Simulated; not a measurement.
# TiPd2: one candidate structure, part 2 of 3

Aim: relax TiPd2 from this start, Cu2Sb type (P4/nmm, No. 129), and see where it ends.

DFT PBE, scalar-relativistic, plane waves, PAW. Earlier steps stand in the parts before.

## 3. A loose first relaxation

Edit input.yaml of step 2 so:

```diff
@@ -15,3 +15,3 @@
 kpoints:
-  mp_grid: { grid: [6, 6, 4] }
+  mp_grid: { grid: [4, 4, 4] }
 hamiltonian:
@@ -25 +25,6 @@
   eigenvalues: true
+relax:
+  adjacent_minimum: "off"
+  f_tol: 0.04
+  max_steps: 70
+  cell: { stress_tol: 0.4 }
```

Run with:

```bash
> dft run input.yaml --threads 1 --pin off --max-ram 2560MiB --backend cpu --events-out ev --progress --plain --runs-dir out
```

What it wrote:

```text
Warning: RAYON_NUM_THREADS=1 ignored (pool sized by the plan → 1); use --threads N
Engine: dft, x86_64-unknown-linux-gnu
Pseudopotentials: kind: paw
Pseudopotential: Ti, paw, valence charge 12, recommended cutoff 420 eV (normal), Ti.paw
Pseudopotential: Pd, paw, valence charge 18, recommended cutoff 420 eV (normal), Pd.paw
Functional definition: PBE
  parameter kappa = 0.804
  parameter beta = 0.06672455060314922
  exchange = pbe_x(kappa = kappa, mu = beta*pi^2/3)
  correlation = pbe_c(beta = beta)
Crystal: 6 atoms, lattice volume = 87.960 Å³
Basis set: ecut = 420 eV, 1755 PW (Γ), exchange–correlation on 54×54×80 points (8 copies of the dense FFT grid, shifted against one another)
Bands: 58, of which v1, the nominal top of the filled ones, is band 48 counted from 1 (47 counted from 0)
Symmetry: 16 space group operations
Space group: P4/nmm (ITA 129), of the structure as read, at distance tolerance 4.4e-5 Å
k-points: 18 of 64
Non-local potential: Ti, projectors of the file, l = 0: 3, l = 1: 2, l = 2: 3, l = 3: 1
Non-local potential: Pd, projectors of the file, l = 0: 2, l = 1: 2, l = 2: 2, l = 3: 1
PAW form: soft (Blöchl's): semilocal exchange-correlation on the pseudo side does not see the compensation charge
PAW one-centre angular grid: Ti, 590 points (default); XC on 64 Gauss nodes
PAW one-centre angular grid: Pd, 590 points (default); XC on 64 Gauss nodes
Initial density: superposition of atomic densities (neutral atoms: chi_scale 0, normalization atom), corrected by the library's trained network
Initial wavefunctions: pseudopotential atomic-orbital guess
Functional: x = pbe(κ = 0.804, μ = 0.2195149727645171), c = pbe(β = 0.06672455060314922)
SCF iter   1: F=—  HF=-32891.339908 eV  |F-HF|=—  |Δ(HF+E_count)|=         —  Δρ=6.96e-3  dr2=5.47e-2  ethr=1.77e-3  ⟨swp⟩=4.6  Hψ=3433  notcnv=0
preconditioner: auto → Kerker (q_TF=auto, 2.768 Å⁻¹)  [metal: Δε(μ)=0.060 eV  Ē_g=5.258 eV  σ=0.100 eV  W_gap=0.32  n_scr=36 (ndim 8)  ℏωp=27.4 eV  f_vac=0.000  D(μ)=8.38/eV (n_scr^D=106)]
SCF iter   2: F=—  HF=-32891.338345 eV  |F-HF|=—  |Δ(HF+E_count)|=   1.56e-3  Δρ=3.87e-3  dr2=1.95e-2  ethr=5.70e-5  ⟨swp⟩=1.1  Hψ=1207  notcnv=0
SCF iter   3: F=—  HF=-32891.337198 eV  |F-HF|=—  |Δ(HF+E_count)|=   1.15e-3  Δρ=5.63e-4  dr2=8.10e-4  ethr=2.03e-5  ⟨swp⟩=1.9  Hψ=1059  notcnv=0
SCF iter   4: F=—  HF=-32891.337144 eV  |F-HF|=—  |Δ(HF+E_count)|=   5.42e-5  Δρ=1.71e-4  dr2=2.78e-5  ethr=8.44e-7  ⟨swp⟩=2.1  Hψ=1259  notcnv=0
SCF iter   5: F=—  HF=-32891.337173 eV  |F-HF|=—  |Δ(HF+E_count)|=   2.89e-5  Δρ=4.76e-5  dr2=4.11e-6  ethr=2.90e-8  ⟨swp⟩=2.0  Hψ=1424  notcnv=0
SCF iter   6: F=—  HF=-32891.337173 eV  |F-HF|=—  |Δ(HF+E_count)|=   4.50e-7  Δρ=1.30e-5  dr2=3.06e-7  ethr=4.29e-9  ⟨swp⟩=2.1  Hψ=1245  notcnv=0
SCF iter   7: F=-32891.337173 eV  HF=-32891.337173 eV  |F-HF|=8.32e-9  |Δ(HF+E_count)|=   3.22e-8  Δρ=4.71e-6  dr2=2.23e-8  ethr=1.04e-10  ⟨swp⟩=7.8  Hψ=3658  notcnv=0
SCF 1 converged in 7 iterations: F = -32891.337173 eV  dr2 = 2.23e-8
relax step   1: F+E_penalty+E_count = -32891.33717271 eV  Δ(F+E_penalty+E_count) = +0.000e0 eV  max|allowed force component| = 4.404e0 eV/Å  Δτ_max = 0.0000 Å  P = +31.103 GPa  Ω = 87.960 Å³  (7 SCF iters, dr2 threshold 1.00e-7 eV, accepted)
Crystal: 6 atoms, lattice volume = 97.854 Å³
Basis set: ecut = 420 eV, 1925 PW (Γ), exchange–correlation on 54×54×80 points (8 copies of the dense FFT grid, shifted against one another)
Initial density: handed on by an earlier stage of this run
Initial wavefunctions: those handed on with the density
SCF iter   1: F=—  HF=-32893.740675 eV  |F-HF|=—  |Δ(HF+E_count)|=         —  Δρ=4.71e-2  dr2=5.18e0  ethr=3.10e-3  ⟨swp⟩=4.9  Hψ=3095  notcnv=0
preconditioner: auto → Kerker (q_TF=auto, 2.720 Å⁻¹)  [metal: Δε(μ)=0.032 eV  Ē_g=5.053 eV  σ=0.100 eV  W_gap=0.18  n_scr=36 (ndim 8)  ℏωp=26.0 eV  f_vac=0.000  D(μ)=6.08/eV (n_scr^D=58)]
SCF iter   2: F=—  HF=-32893.325569 eV  |F-HF|=—  |Δ(HF+E_count)|=   4.15e-1  Δρ=2.36e-2  dr2=1.56e0  ethr=3.10e-3  ⟨swp⟩=2.0  Hψ=1328  notcnv=0  defer=47
SCF iter   3: F=—  HF=-32893.144488 eV  |F-HF|=—  |Δ(HF+E_count)|=   1.81e-1  Δρ=3.43e-3  dr2=2.70e-2  ethr=1.62e-3  ⟨swp⟩=2.0  Hψ=1303  notcnv=0  defer=48
SCF iter   4: F=—  HF=-32893.143263 eV  |F-HF|=—  |Δ(HF+E_count)|=   1.22e-3  Δρ=1.26e-3  dr2=3.72e-3  ethr=2.82e-5  ⟨swp⟩=2.0  Hψ=1666  notcnv=0  defer=43
SCF iter   5: F=—  HF=-32893.142453 eV  |F-HF|=—  |Δ(HF+E_count)|=   8.10e-4  Δρ=5.34e-4  dr2=9.05e-4  ethr=3.87e-6  ⟨swp⟩=2.1  Hψ=1428  notcnv=0  defer=43
SCF iter   6: F=—  HF=-32893.142337 eV  |F-HF|=—  |Δ(HF+E_count)|=   1.16e-4  Δρ=1.89e-4  dr2=6.12e-5  ethr=9.43e-7  ⟨swp⟩=2.1  Hψ=1309  notcnv=0  defer=43
SCF iter   7: F=—  HF=-32893.142206 eV  |F-HF|=—  |Δ(HF+E_count)|=   1.31e-4  Δρ=6.01e-5  dr2=3.58e-6  ethr=6.37e-8  ⟨swp⟩=2.0  Hψ=1434  notcnv=0  defer=43
SCF iter   8: F=—  HF=-32893.142206 eV  |F-HF|=—  |Δ(HF+E_count)|=   1.07e-7  Δρ=2.66e-5  dr2=8.08e-7  ethr=6.25e-10  ⟨swp⟩=8.9  Hψ=4407  notcnv=0
SCF iter   9: F=-32893.142206 eV  HF=-32893.142206 eV  |F-HF|=1.33e-8  |Δ(HF+E_count)|=   5.46e-8  Δρ=7.06e-6  dr2=3.68e-8  ethr=6.25e-10  ⟨swp⟩=4.7  Hψ=3281  notcnv=0
SCF 2 converged in 9 iterations: F = -32893.142206 eV  dr2 = 3.68e-8
relax step   2: F+E_penalty+E_count = -32893.14220559 eV  Δ(F+E_penalty+E_count) = -1.805e0 eV  max|allowed force component| = 1.116e0 eV/Å  Δτ_max = 0.1448 Å  P = +1.577 GPa  Ω = 97.854 Å³  energy of the carried Pulay correction = -4.371e-3 eV  (9 SCF iters, dr2 threshold 6.00e-7 eV, accepted)
Crystal: 6 atoms, lattice volume = 97.368 Å³
Basis set: ecut = 420 eV, 1909 PW (Γ), exchange–correlation on 54×54×80 points (8 copies of the dense FFT grid, shifted against one another)
iter 1 solved again at ethr=2.61e-4 eV; its pass at ethr=3.10e-3 eV (dr2=2.50e-1 eV) is discarded
SCF iter   1: F=—  HF=-32893.382890 eV  |F-HF|=—  |Δ(HF+E_count)|=         —  Δρ=1.38e-2  dr2=2.52e-1  ethr=2.61e-4  ⟨swp⟩=1.0  Hψ=4131  notcnv=0
preconditioner: auto → Kerker (q_TF=auto, 2.722 Å⁻¹)  [metal: Δε(μ)=0.098 eV  Ē_g=4.596 eV  σ=0.100 eV  W_gap=0.45  n_scr=36 (ndim 8)  ℏωp=26.1 eV  f_vac=0.000  D(μ)=5.31/eV (n_scr^D=46)]
SCF iter   2: F=—  HF=-32893.348915 eV  |F-HF|=—  |Δ(HF+E_count)|=   3.40e-2  Δρ=7.83e-3  dr2=8.50e-2  ethr=2.61e-4  ⟨swp⟩=1.0  Hψ=1044  notcnv=0
SCF iter   3: F=—  HF=-32893.331870 eV  |F-HF|=—  |Δ(HF+E_count)|=   1.70e-2  Δρ=9.76e-4  dr2=1.25e-3  ethr=8.85e-5  ⟨swp⟩=2.0  Hψ=1452  notcnv=0
SCF iter   4: F=—  HF=-32893.331825 eV  |F-HF|=—  |Δ(HF+E_count)|=   4.53e-5  Δρ=3.38e-4  dr2=1.73e-4  ethr=1.31e-6  ⟨swp⟩=1.7  Hψ=1177  notcnv=0
SCF iter   5: F=—  HF=-32893.331628 eV  |F-HF|=—  |Δ(HF+E_count)|=   1.97e-4  Δρ=1.26e-4  dr2=4.09e-5  ethr=1.81e-7  ⟨swp⟩=2.1  Hψ=1452  notcnv=0
SCF iter   6: F=—  HF=-32893.331623 eV  |F-HF|=—  |Δ(HF+E_count)|=   5.52e-6  Δρ=5.01e-5  dr2=2.61e-6  ethr=4.26e-8  ⟨swp⟩=2.0  Hψ=1403  notcnv=0
SCF iter   7: F=-32893.331622 eV  HF=-32893.331622 eV  |F-HF|=1.36e-7  |Δ(HF+E_count)|=   5.50e-7  Δρ=1.27e-5  dr2=2.70e-7  ethr=6.25e-10  ⟨swp⟩=5.2  Hψ=4114  notcnv=0
SCF 3 converged in 7 iterations: F = -32893.331622 eV  dr2 = 2.70e-7
relax step   3: F+E_penalty+E_count = -32893.33162207 eV  Δ(F+E_penalty+E_count) = -1.894e-1 eV  max|allowed force component| = 2.871e-1 eV/Å  Δτ_max = 0.0785 Å  P = +0.553 GPa  Ω = 97.368 Å³  energy of the carried Pulay correction = -4.168e-3 eV  (7 SCF iters, dr2 threshold 6.00e-7 eV, accepted)
[... from here on, the SCF cycles and remarks between the steps are left out ...]
relax step   4: F+E_penalty+E_count = -32893.37332850 eV  Δ(F+E_penalty+E_count) = -4.171e-2 eV  max|allowed force component| = 1.406e-1 eV/Å  Δτ_max = 0.0442 Å  P = +0.163 GPa  Ω = 97.307 Å³  energy of the carried Pulay correction = -4.142e-3 eV  (7 SCF iters, dr2 threshold 6.00e-7 eV, accepted)
relax step   5: F+E_penalty+E_count = -32893.39795257 eV  Δ(F+E_penalty+E_count) = -2.462e-2 eV  max|allowed force component| = 5.762e-2 eV/Å  Δτ_max = 0.0669 Å  P = -0.009 GPa  Ω = 97.209 Å³  energy of the carried Pulay correction = -4.101e-3 eV  (7 SCF iters, dr2 threshold 6.00e-7 eV, accepted)
relax step   6: F+E_penalty+E_count = -32893.40933171 eV  Δ(F+E_penalty+E_count) = -1.138e-2 eV  max|allowed force component| = 3.234e-2 eV/Å  Δτ_max = 0.0460 Å  P = +0.095 GPa  Ω = 97.054 Å³  energy of the carried Pulay correction = -4.035e-3 eV  (7 SCF iters, dr2 threshold 6.00e-7 eV, accepted)
relax step   7: F+E_penalty+E_count = -32893.40818838 eV  Δ(F+E_penalty+E_count) = +1.143e-3 eV  max|allowed force component| = 1.859e-1 eV/Å  Δτ_max = 0.0996 Å  P = +0.453 GPa  Ω = 96.823 Å³  energy of the carried Pulay correction = -3.938e-3 eV  (8 SCF iters, dr2 threshold 6.00e-7 eV, rejected (line search))
relax step   8: F+E_penalty+E_count = -32893.41277461 eV  Δ(F+E_penalty+E_count) = -3.443e-3 eV  max|allowed force component| = 8.659e-2 eV/Å  Δτ_max = 0.0242 Å  P = -0.266 GPa  Ω = 97.141 Å³  energy of the carried Pulay correction = -4.072e-3 eV  (10 SCF iters, accepted)
relax step   9: F+E_penalty+E_count = -32893.41574917 eV  Δ(F+E_penalty+E_count) = -2.975e-3 eV  max|allowed force component| = 2.428e-2 eV/Å  Δτ_max = 0.0397 Å  P = +0.270 GPa  Ω = 96.824 Å³  energy of the carried Pulay correction = -3.938e-3 eV  (7 SCF iters, dr2 threshold 6.00e-7 eV, accepted)
relax step  10: F+E_penalty+E_count = -32893.43577986 eV  Δ(F+E_penalty+E_count) = -2.003e-2 eV  max|allowed force component| = 2.512e-2 eV/Å  Δτ_max = 0.0000 Å  P = +0.712 GPa  Ω = 96.824 Å³  stress off target by 1.22e0 GPa  SCF on the basis re-selected at this cell (its energy is not comparable with the rows above)  (6 SCF iters)
relax step  11: F+E_penalty+E_count = -32893.43933193 eV  Δ(F+E_penalty+E_count) = -3.552e-3 eV  max|allowed force component| = 1.263e-2 eV/Å  Δτ_max = 0.0192 Å  P = -0.081 GPa  Ω = 97.329 Å³  energy of the carried Pulay correction = -1.960e-4 eV  (6 SCF iters, dr2 threshold 6.00e-7 eV, accepted)
relax step  12: F+E_penalty+E_count = -32893.43365097 eV  Δ(F+E_penalty+E_count) = +5.681e-3 eV  max|allowed force component| = 3.357e-2 eV/Å  Δτ_max = 0.0572 Å  P = +0.547 GPa  Ω = 97.035 Å³  energy of the carried Pulay correction = -2.012e-4 eV  (9 SCF iters, rejected (line search))
relax step  13: F+E_penalty+E_count = -32893.44105848 eV  Δ(F+E_penalty+E_count) = -1.727e-3 eV  max|allowed force component| = 1.405e-2 eV/Å  Δτ_max = 0.0214 Å  P = -0.103 GPa  Ω = 97.373 Å³  energy of the carried Pulay correction = -2.404e-4 eV  (9 SCF iters, accepted)
Basis set: ecut = 420 eV, 1887 PW (Γ), exchange–correlation on 54×54×96 points (8 copies of the dense FFT grid, shifted against one another)
iter 1 solved again at ethr=2.09e-8 eV; its pass at ethr=3.10e-3 eV (dr2=2.01e-5 eV) is discarded
SCF iter   1: F=—  HF=-32893.441130 eV  |F-HF|=—  |Δ(HF+E_count)|=         —  Δρ=1.67e-4  dr2=7.39e-7  ethr=2.09e-8  ⟨swp⟩=3.5  Hψ=6076  notcnv=0
preconditioner: auto → Kerker (q_TF=auto, 2.722 Å⁻¹)  [metal: Δε(μ)=0.021 eV  Ē_g=4.655 eV  σ=0.100 eV  W_gap=0.12  n_scr=36 (ndim 8)  ℏωp=26.1 eV  f_vac=0.000  D(μ)=4.08/eV (n_scr^D=36)]
SCF iter   2: F=—  HF=-32893.441221 eV  |F-HF|=—  |Δ(HF+E_count)|=   9.15e-5  Δρ=8.48e-5  dr2=1.83e-7  ethr=7.69e-10  ⟨swp⟩=1.5  Hψ=1121  notcnv=0
iter 3 did not close the SCF: its close was put off for the readings that it lacked (scf_convergence_deferred on its scf_iter line)
SCF iter   3: F=-32893.441244 eV  HF=-32893.441244 eV  |F-HF|=1.01e-8  |Δ(HF+E_count)|=   2.27e-5  Δρ=2.13e-6  dr2=6.51e-10  ethr=1.91e-10  ⟨swp⟩=2.4  Hψ=1625  notcnv=0
iter 4 did not close the SCF: its close was put off for the readings that it lacked (scf_convergence_deferred on its scf_iter line)
SCF iter   4: F=-32893.441244 eV  HF=-32893.441244 eV  |F-HF|=2.40e-10  |Δ(HF+E_count)|=   1.00e-8  Δρ=4.54e-7  dr2=6.19e-11  ethr=1.00e-12  ⟨swp⟩=2.3  Hψ=1890  notcnv=0
iter 5 did not close the SCF: its close was put off for the readings that it lacked (scf_convergence_deferred on its scf_iter line)
SCF iter   5: F=-32893.441244 eV  HF=-32893.441244 eV  |F-HF|=1.46e-11  |Δ(HF+E_count)|=  2.40e-10  Δρ=9.51e-8  dr2=6.39e-12  ethr=1.00e-12  ⟨swp⟩=1.0  Hψ=1044  notcnv=0
iter 6 did not close the SCF: its close was put off for the readings that it lacked (scf_convergence_deferred on its scf_iter line)
SCF iter   6: F=-32893.441244 eV  HF=-32893.441244 eV  |F-HF|=7.28e-12  |Δ(HF+E_count)|=  7.28e-12  Δρ=2.34e-8  dr2=5.67e-13  ethr=1.00e-12  ⟨swp⟩=1.0  Hψ=1044  notcnv=0
SCF iter   7: F=-32893.441244 eV  HF=-32893.441244 eV  |F-HF|=0.00e0  |Δ(HF+E_count)|=    0.00e0  Δρ=5.55e-9  dr2=3.52e-14  ethr=1.00e-12  ⟨swp⟩=1.0  Hψ=2160  notcnv=0
SCF 14 converged in 7 iterations: F = -32893.441244 eV  dr2 = 3.52e-14
relax step  14: F+E_penalty+E_count = -32893.44124386 eV  Δ(F+E_penalty+E_count) = -1.854e-4 eV  max|allowed force component| = 1.399e-2 eV/Å  Δτ_max = 0.0000 Å  P = -0.110 GPa  Ω = 97.373 Å³  stress off target by 1.69e-1 GPa  SCF on the basis re-selected at this cell (its energy is not comparable with the rows above)  (7 SCF iters)
basis re-selected at this cell: Δ(F+E_penalty+E_count) = -1.854e-4 eV, ΔP = -0.007 GPa vs the last step (what re-selecting the basis moved, of the pressure what is left beyond the Pulay correction that the steps carried, after the strain that the cell walked since its last selection, with what the two solves' SCF thresholds leave and, on support functions, any second-order correction that the steps lacked; it is no measure of the basis error at this ecutwfc). The dense FFT grid was sized anew with the basis: this SCF ran on 27×27×48 points, the steps before it on 27×27×45, so part of this shift can come from that change (see relax.cell in the input reference). This SCF's stress stands 1.69e-1 GPa from its target on what of the cell is left free (relax.cell.stress_tol is 4.00e-1 GPa) and its largest allowed force component is 1.40e-2 eV/Å (relax.f_tol is 4.00e-2 eV/Å): within both
SCF converged after 7 iterations
Free energy (F): -32893.441244 eV
Harris-Foulkes:  -32893.441244 eV  (|F-HF|=0.00e0)
Internal energy: -32893.420834 eV  (E = F + TS)
E sigma→0 (E₀):  -32893.431039 eV
Entropy (-TS):   -0.020410 eV (-3.402 meV/atom)
Fermi energy:    17.219587 eV
--- Per-component energies (eV) ---
  E_band       = -1037.035424
  E_kinetic    = 2601.314248
  E_local      = -9794.062381  (includes V_loc(G=0)·N_el)
  E_nonlocal   = 878.440213
  E_hartree    = 4014.434164
  E_xc         = -871.761381
  E_vxc        = -1093.126366  (∫ρ·V_xc dr)
  E_paw        = -17094.548957  (= ΣΔE_a)
  E_vpaw       = -1658.470628  (= ΣTr[D̂ρ^β])
  E_aug_tail   = 0.001160  (compensation charges beyond the density's cutoff)
  E_ewald      = -12627.237900
  E_smearing   = -0.020410  (= −TS)
  E_closure    = -0.000000  (closes the sum)
  Σ components = -32893.441244   (vs F -32893.441244, Δ=0.00e0)
--- Forces (eV/Å), atoms counted from 1 ---
  atom   1  Ti    -0.00000000     0.00000000     0.01241770
  atom   2  Ti     0.00000000     0.00000000    -0.01241770
  atom   3  Pd    -0.00000000     0.00000000    -0.00000000
  atom   4  Pd    -0.00000000     0.00000000     0.00000000
  atom   5  Pd    -0.00000000     0.00000000    -0.01399316
  atom   6  Pd     0.00000000     0.00000000     0.01399316
  max |Σ_I F_I| component: 1.73e-18 eV/Å
--- Stress (GPa, compression-positive) ---
       -0.168645      -0.000000       0.000000
       -0.000000      -0.168645       0.000000
        0.000000       0.000000       0.006946
  P = ⅓ Tr σ = -0.1101 GPa (-1.101 kbar)
--- Band table (eV; the first three rows and the last of 18) ---
  k-point 0: bands = ["-67.7055", "-67.7029", "-67.6655", "-67.6146", "-40.4593", "-40.4570", "-33.4869", "-33.4869", "-33.4765", "-33.4577", "-33.4242", "-33.4242", "-33.4161", "-33.4161", "-33.4021", "-33.3821", "-33.2263", "-33.2263", "-16.7155", "-16.7155", "-16.7146", "-16.7146", "-16.6564", "-16.6434", "10.0072", "11.5174", "11.6671", "11.9487", "12.1423", "12.5996", "12.5996", "12.8280", "13.3818", "13.3872", "13.5135", "13.5135", "13.7447", "14.0830", "14.4764", "14.8062", "14.8062", "14.8683", "14.8683", "14.9092", "15.1436", "15.9364", "17.0618", "18.0175", "18.2599", "18.2599", "18.4316", "18.5775", "18.6113", "18.7503", "18.7503", "19.0679", "19.2483", "20.8566"]
  k-point 1: bands = ["-67.7053", "-67.7031", "-67.6654", "-67.6146", "-40.4591", "-40.4572", "-33.4865", "-33.4865", "-33.4856", "-33.4481", "-33.4268", "-33.4268", "-33.4139", "-33.4139", "-33.4026", "-33.3821", "-33.2263", "-33.2263", "-16.7162", "-16.7162", "-16.7139", "-16.7139", "-16.6546", "-16.6454", "10.2326", "11.5767", "11.6388", "11.9658", "12.2766", "12.4059", "12.4409", "12.4409", "13.1260", "13.2812", "13.7754", "13.8369", "13.8473", "13.8473", "14.0050", "14.5919", "14.5919", "15.0332", "15.0332", "15.2682", "15.9371", "16.0233", "17.0618", "17.8368", "18.0246", "18.0246", "18.0661", "18.4320", "18.4320", "18.5771", "19.0887", "19.2255", "19.4331", "21.7069"]
  k-point 2: bands = ["-67.7050", "-67.7034", "-67.6654", "-67.6146", "-40.4588", "-40.4575", "-33.4914", "-33.4861", "-33.4861", "-33.4417", "-33.4287", "-33.4287", "-33.4124", "-33.4124", "-33.4031", "-33.3821", "-33.2263", "-33.2263", "-16.7166", "-16.7166", "-16.7135", "-16.7135", "-16.6502", "-16.6500", "10.6339", "11.3054", "11.6804", "11.9840", "12.1043", "12.3290", "12.3290", "12.6022", "12.6971", "13.2000", "13.5738", "13.8372", "13.9033", "14.2338", "14.2338", "14.4428", "14.4428", "15.0310", "15.0310", "15.3742", "15.9378", "17.0527", "17.0618", "17.2054", "17.7625", "17.7625", "18.1248", "18.2678", "18.2678", "18.5337", "19.1214", "19.1909", "20.1296", "23.0331"]
  k-point 17: bands = ["-67.7037", "-67.7037", "-67.6400", "-67.6400", "-40.4561", "-40.4561", "-33.5208", "-33.5208", "-33.4527", "-33.4527", "-33.4415", "-33.4415", "-33.4182", "-33.4182", "-33.3925", "-33.3925", "-33.2025", "-33.2025", "-16.7348", "-16.7348", "-16.7315", "-16.7315", "-16.6456", "-16.6456", "11.8792", "11.8792", "12.2378", "12.2378", "12.9416", "12.9416", "13.2311", "13.2311", "13.5275", "13.5275", "13.9447", "13.9447", "14.4480", "14.4480", "14.5441", "14.5441", "15.2332", "15.2332", "15.4342", "15.4342", "15.4352", "15.4352", "16.7894", "16.7894", "16.7954", "16.7954", "17.9921", "17.9921", "18.5140", "18.5140", "18.5936", "18.5936", "20.3184", "20.3184"]
--- Relaxed structure (12 steps of the walk, 10 accepted, 2 SCFs on fresh bases) ---
  F+E_penalty+E_count = -32893.44124386 eV   max|allowed force component| = 1.399e-2 eV/Å   (the final SCF, on the basis selected at the relaxed cell)
  cell:  # Å, volume = 97.3735 Å³
    - [3.7944546369885472, -5.855210428912179e-34, 0.0]
    - [-2.5093758981052194e-34, 3.7944546369885472, 0.0]
    - [0.0, 0.0, 6.763040581028533]
  atoms:
    - { symbol: Ti, position: [4.7445331109578646e-35, 0.5, 0.7236813153500007] }
    - { symbol: Ti, position: [0.5, -1.2772182515217506e-35, 0.27631868464999965] }
    - { symbol: Pd, position: [-7.13505723356465e-35, 8.942150655508067e-36, -7.848235576732125e-19] }
    - { symbol: Pd, position: [0.5, 0.5, -7.848235576732121e-19] }
    - { symbol: Pd, position: [2.2639383238536765e-36, 0.5, 0.3522575327589698] }
    - { symbol: Pd, position: [0.5, 7.87104005067407e-36, 0.6477424672410301] }
```

It took 49 s on 1 thread of Intel Xeon 6975P-C (Granite Rapids), shared host; peak memory 0.44 GiB.

Step by step:

```
step  E - E(step 1) (eV/cell)  largest force component (eV/Å)  pressure (GPa)  volume (Å³)
   1                   0.0000                          4.4038           31.10        87.96
   2                  -1.8050                          1.1161            1.58        97.85
   3                  -1.9944                          0.2871            0.55        97.37
   4                  -2.0362                          0.1406            0.16        97.31
   5                  -2.0608                          0.0576           -0.01        97.21
   6                  -2.0722                          0.0323            0.09        97.05
   7                  -2.0710                          0.1859            0.45        96.82
   8                  -2.0756                          0.0866           -0.27        97.14
   9                  -2.0786                          0.0243            0.27        96.82
  10                  -2.0986                          0.0251            0.71        96.82
  11                  -2.1022                          0.0126           -0.08        97.33
  12                  -2.0965                          0.0336            0.55        97.04
  13                  -2.1039                          0.0140           -0.10        97.37
  14                  -2.1041                          0.0140           -0.11        97.37
```

Step 1 is the start. Steps 10, 14 each repeat the geometry before them on a plane-wave basis chosen anew, so the energy can jump there without any move. Steps 7, 12 were tried and not accepted.

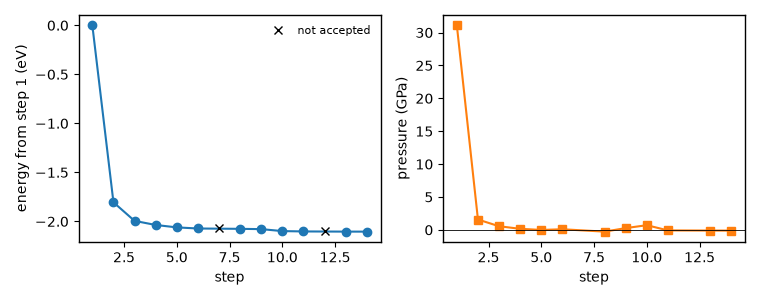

Energy and pressure along the relaxation.

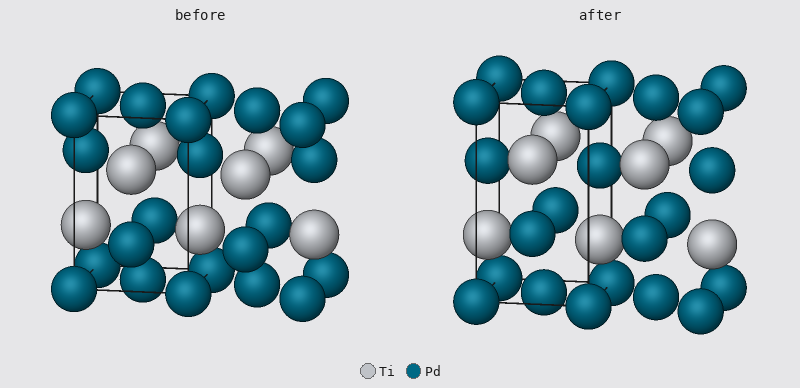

Before and after, at one scale.

|  | before | after | change |
| --- | --- | --- | --- |
| a (Å) | 3.863 | 3.794 | -1.8 % |
| b (Å) | 3.863 | 3.794 | -1.8 % |
| c (Å) | 5.894 | 6.763 | +14.7 % |
| volume (Å³/atom) | 14.66 | 16.23 | +10.7 % |
| shortest distance (Å) | 2.503 | 2.512 | +0.4 % |
| space group (0.01 Å) | P4/nmm | P4/nmm | same |

Forces and stress were held to the start's 16 operations: a distortion of lower symmetry was not tested.

[end of part 2 of 3]
